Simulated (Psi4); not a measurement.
# C2H7Si: property calculation (part 1 of 2)

The run: property calculation of C2H7Si, multiplicity 2. Method and program: PBE/cc-pVTZ, UKS (Psi4 1.11).

The geometry comes from this level: PBE0-D4/def2-TZVP.

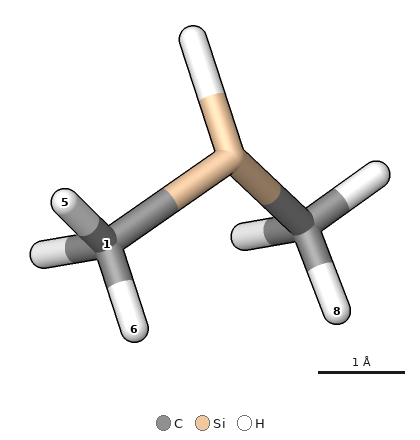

Fig. 1: The input geometry (stick view, seen at a tilt; atoms are numbered from 1 in the order of the input). Bond lengths as drawn: C–H 1.09 to 1.10 Å, C–Si 1.88 Å and H–Si 1.49 Å.

Input (input.in)
```
memory 1.6 GB

molecule mol {
  0 2
  C     -1.065300     0.729000    -0.876200
  Si     0.579500     0.676400     0.026300
  C      0.745000    -0.863300     1.086800
  H     -1.173700    -0.143700    -1.529000
  H     -1.145400     1.625300    -1.494500
  H     -1.899100     0.727900    -0.170400
  H      1.707100     0.752000    -0.952200
  H     -0.043500    -0.905000     1.841800
  H      1.708100    -0.884600     1.600600
  H      0.670300    -1.765000     0.469600
  symmetry c1
}

set reference uks
set puream true
set scf_type df
set dft_radial_points 99
set dft_spherical_points 590
set maxiter 100

energy_value, wavefunction = energy("pbe/cc-pVTZ", return_wfn=True)
oeprop(wavefunction, "DIPOLE", "QUADRUPOLE", "MULLIKEN_CHARGES", "LOWDIN_CHARGES", title="PBE")
print_variables()
```

Command:
```bash
psi4 -i input.in -o input.out -n 1
```

Output
```
Psi4 1.11 release

   => Loading Basis Set <=

    Name: CC-PVTZ
    Role: ORBITAL
    Keyword: BASIS

         ---------------------------------------------------------
                                   SCF
                              UKS Reference
                        1 Threads,   1525 MiB Core
         ---------------------------------------------------------

  ==> Geometry <==

    Molecular point group: c1
    Full point group: C1

    Geometry (in Angstrom), charge = 0, multiplicity = 2:

       Center              X                  Y                   Z               Mass
    ------------   -----------------  -----------------  -----------------  -----------------
         C           -1.271823779471     0.445859728197    -0.927478571302    12.000000000000
         SI           0.372976220529     0.393259728197    -0.024978571302    27.976926534650
         C            0.538476220529    -1.146440271803     1.035521428698    12.000000000000
         H           -1.380223779471    -0.426840271803    -1.580278571302     1.007825032230
         H           -1.351923779471     1.342159728197    -1.545778571302     1.007825032230
         H           -2.105623779471     0.444759728197    -0.221678571302     1.007825032230
         H            1.500576220529     0.468859728197    -1.003478571302     1.007825032230
         H           -0.250023779471    -1.188140271803     1.790521428698     1.007825032230
         H            1.501576220529    -1.167740271803     1.549321428698     1.007825032230
         H            0.463776220529    -2.048140271803     0.418321428698     1.007825032230

  Running in c1 symmetry.

  Rotational constants: A =      0.63577  B =      0.19919  C =      0.16459 [cm^-1]
  Rotational constants: A =  19059.79121  B =   5971.48363  C =   4934.15699 [MHz]
  Nuclear repulsion =  105.428084828156145

  Charge       = 0
  Multiplicity = 2
  Electrons    = 33
  Nalpha       = 17
  Nbeta        = 16

  ==> Algorithm <==

  SCF Algorithm Type is DF.
  DIIS enabled.
  MOM disabled.
  Fractional occupation disabled.
  Guess Type is SAD.
  Energy threshold   = 1.00e-06
  Density threshold  = 1.00e-06
  Integral threshold = 1.00e-12

  ==> Primary Basis <==

  Basis Set: CC-PVTZ
    Blend: CC-PVTZ
    Number of shells: 74
    Number of basis functions: 192
    Number of Cartesian functions: 214
    Spherical Harmonics?: true
    Max angular momentum: 3

  ==> DFT Potential <==

   => LibXC <=

    Version 7.1.2

   => Composite Functional: PBE <=

    PBE GGA Exchange-Correlation Functional

    Deriv               =              1
    GGA                 =           TRUE
    Meta                =          FALSE

    Exchange Hybrid     =          FALSE
    MP2 Hybrid          =          FALSE

   => Exchange Functionals <=

    1.0000     XC_GGA_X_PBE

   => Correlation Functionals <=

    1.0000     XC_GGA_C_PBE

   => LibXC Density Thresholds  <==

    XC_GGA_C_PBE:  1.00E-12
    XC_GGA_X_PBE:  1.00E-15

   => Molecular Quadrature <=

    Radial Scheme          =       TREUTLER
    Pruning Scheme         =           NONE
    Nuclear Scheme         =       TREUTLER

    Blocking Scheme        =         OCTREE
    BS radius alpha        =              1
    Pruning alpha          =              1
    Radial Points          =             99
    Spherical Points       =            590
    Total Points           =         553886
    Total Blocks           =           3917
    Max Points             =            256
    Max Functions          =            192
    Weights Tolerance      =       1.00E-15

   => Loading Basis Set <=

    Name: (CC-PVTZ AUX)
    Role: JKFIT
    Keyword: DF_BASIS_SCF

  ==> Integral Setup <==

  DFHelper Memory: AOs need 0.140 GiB; user supplied 0.140 GiB.
  SCF_SUBTYPE=INCORE selected. In-core MEM_DF algorithm will be used.
  Using in-core AOs.

  ==> MemDFJK: Density-Fitted J/K Matrices <==

    J tasked:                   Yes
    K tasked:                    No
    wK tasked:                   No
    Memory [MiB]:               143
    Algorithm:                 Core
    Schwarz Cutoff:           1E-12
    Mask sparsity (%):       2.9894
    Fitting Condition:        1E-10

   => Auxiliary Basis Set <=

  Basis Set: (CC-PVTZ AUX)
    Blend: CC-PVTZ-JKFIT
    Number of shells: 157
    Number of basis functions: 489
    Number of Cartesian functions: 582
    Spherical Harmonics?: true
    Max angular momentum: 4

  Cached 33.3% of DFT collocation blocks in 0.776 [GiB].

  Minimum eigenvalue in the overlap matrix is 1.3802108433E-03.
  Reciprocal condition number of the overlap matrix is 1.9574910235E-04.
    Using symmetric orthogonalization.

  ==> Pre-Iterations <==

  SCF Guess: Superposition of Atomic Densities via on-the-fly atomic UHF (no occupation information).

   -------------------------
    Irrep   Nso     Nmo
   -------------------------
     A        192     192
   -------------------------
    Total     192     192
   -------------------------

  ==> Iterations <==

                           Total Energy        Delta E     RMS |[F,P]|

   @DF-UKS iter SAD:  -369.01702115544913   -3.69017e+02   0.00000e+00
   @DF-UKS iter   1:  -368.96464591736992    5.23752e-02   6.17907e-03 ADIIS/DIIS
   @DF-UKS iter   2:  -367.90754874199843    1.05710e+00   8.33426e-03 ADIIS/DIIS
   @DF-UKS iter   3:  -369.62459924141564   -1.71705e+00   9.41755e-04 ADIIS/DIIS
   @DF-UKS iter   4:  -369.64494202529636   -2.03428e-02   3.76248e-04 ADIIS/DIIS
   @DF-UKS iter   5:  -369.64864577308117   -3.70375e-03   6.04495e-05 DIIS
   @DF-UKS iter   6:  -369.64872169645355   -7.59234e-05   9.42581e-06 DIIS
   @DF-UKS iter   7:  -369.64872377520385   -2.07875e-06   2.50641e-06 DIIS
   @DF-UKS iter   8:  -369.64872391068479   -1.35481e-07   1.00811e-06 DIIS
   @DF-UKS iter   9:  -369.64872393765052   -2.69657e-08   2.49500e-07 DIIS
  Energy and wave function converged.

  ==> Post-Iterations <==

   Electrons on quadrature grid:
      Nalpha   =   17.0000025023 ; deviation = 2.502e-06
      Nbeta    =   16.0000015906 ; deviation = 1.591e-06
      Ntotal   =   33.0000040929 ; deviation = 4.093e-06

   @Spin Contamination Metric:   2.188827905E-03
   @S^2 Expected:                7.500000000E-01
   @S^2 Observed:                7.521888279E-01
   @S   Expected:                5.000000000E-01
   @S   Observed:                5.000000000E-01

    Orbital Energies [Eh]
    ---------------------

    Alpha Occupied:

       1A    -65.414614     2A     -9.872955     3A     -9.872953
       4A     -5.043343     5A     -3.457779     6A     -3.452846
       7A     -3.452381     8A     -0.644297     9A     -0.620966
      10A     -0.433398    11A     -0.372571    12A     -0.370821
      13A     -0.355599    14A     -0.354922    15A     -0.283282
      16A     -0.279208    17A     -0.161652

    Alpha Virtual:

      18A      0.011463    19A      0.016886    20A      0.054801
      21A      0.059622    22A      0.071450    23A      0.080473
      24A      0.092925    25A      0.096644    26A      0.101066
      27A      0.160504    28A      0.185817    29A      0.189531
      30A      0.209930    31A      0.230208    32A      0.234841
      33A      0.255947    34A      0.283236    35A      0.298773
      36A      0.319582    37A      0.324905    38A      0.328504
      39A      0.368875    40A      0.391661    41A      0.411002
      42A      0.415362    43A      0.427635    44A      0.429113
      45A      0.443149    46A      0.459212    47A      0.545776
      48A      0.557574    49A      0.600241    50A      0.606555
      51A      0.617225    52A      0.646563    53A      0.683732
      54A      0.758777    55A      0.791468    56A      0.825133
      57A      0.826158    58A      0.837985    59A      0.842593
      60A      0.908456    61A      0.911375    62A      0.934644
      63A      0.935251    64A      0.961485    65A      0.961748
      66A      0.986347    67A      0.987028    68A      1.054023
      69A      1.065881    70A      1.071934    71A      1.112375
      72A      1.117940    73A      1.156840    74A      1.172371
      75A      1.222917    76A      1.226133    77A      1.232415
      78A      1.251428    79A      1.260954    80A      1.262912
      81A      1.305343    82A      1.307620    83A      1.327060
      84A      1.368426    85A      1.405270    86A      1.428283
      87A      1.438484    88A      1.446412    89A      1.485147
      90A      1.502172    91A      1.521880    92A      1.536362
      93A      1.549277    94A      2.100565    95A      2.122098
      96A      2.125305    97A      2.189885    98A      2.220505
      99A      2.234740   100A      2.299860   101A      2.324791
     102A      2.376566   103A      2.400180   104A      2.610803
     105A      2.640160   106A      2.650342   107A      2.659063
     108A      2.700482   109A      2.711181   110A      2.724499
     111A      2.725954   112A      2.817840   113A      2.844078
     114A      2.880375   115A      2.884310   116A      2.902456
     117A      2.925269   118A      2.927373   119A      2.961600
     120A      3.000057   121A      3.014176   122A      3.019268
     123A      3.028175   124A      3.063578   125A      3.223974
     126A      3.235470   127A      3.242140   128A      3.255394
     129A      3.280069   130A      3.286164   131A      3.341550
     132A      3.349012   133A      3.357953   134A      3.372250
     135A      3.372563   136A      3.416696   137A      3.426522
     138A      3.435391   139A      3.485995   140A      3.496764
     141A      3.516731   142A      3.540893   143A      3.630547
     144A      3.668787   145A      3.673917   146A      3.720414
     147A      3.724701   148A      3.782147   149A      3.787788
     150A      3.839425   151A      3.884235   152A      3.897708
     153A      3.907250   154A      3.918119   155A      3.958965
     156A      3.977729   157A      4.013878   158A      4.013987
     159A      4.027657   160A      4.031024   161A      4.042418
     162A      4.056894   163A      4.069311   164A      4.183543
     165A      4.185143   166A      4.412830   167A      4.462978
     168A      4.601554   169A      4.615462   170A      4.626721
     171A      4.647467   172A      4.782214   173A      4.820890
     174A      4.879659   175A      4.974633   176A      4.976259
     177A      4.982603   178A      4.986552   179A      5.000894
     180A      5.001013   181A      5.110579   182A      5.120718
     183A      5.169503   184A      5.169758   185A      5.222539
     186A      5.244922   187A      5.724407   188A      5.745400
     189A      5.762161   190A      5.772966   191A     12.267755
     192A     12.296211

    Beta Occupied:

       1A    -65.412060     2A     -9.872521     3A     -9.872519
       4A     -5.039968     5A     -3.450699     6A     -3.450145
       7A     -3.449914     8A     -0.641077     9A     -0.619312
      10A     -0.419324    11A     -0.370902    12A     -0.366331
      13A     -0.354249    14A     -0.352678    15A     -0.278071
      16A     -0.275067

    Beta Virtual:
```

Run time: the Psi4 run behind this (10 atoms in its input) took 87 s of wall time on one thread of Intel Xeon Platinum 8259CL (Skylake/Cascade Lake). The host was shared, so the time is rough.
